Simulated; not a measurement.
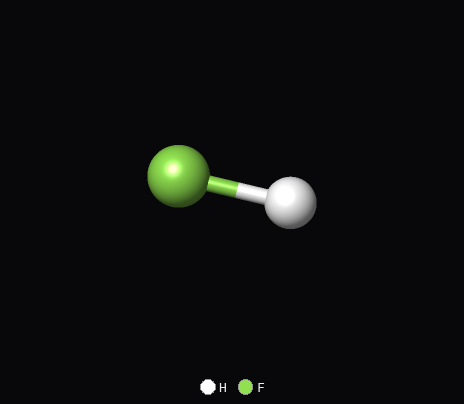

Harmonic vibrations computed with RKS PBE0-D4/def2-TZVP at a stationary point of the same level.

**How many imaginary frequencies does it have?**

A minimum: no imaginary frequency, and the lowest mode lies at 4153 cm⁻¹.

**How many vibrational modes are there, and where do they lie?**

1 modes: 4153 cm⁻¹.

Time and hardware: the PBE0-D4/def2-TZVP vibrational analysis behind this (2 atoms in its input) needed 0.85 s of wall time on 4 threads of Arm Neoverse V1. The host was shared with other jobs. The program was a development build.
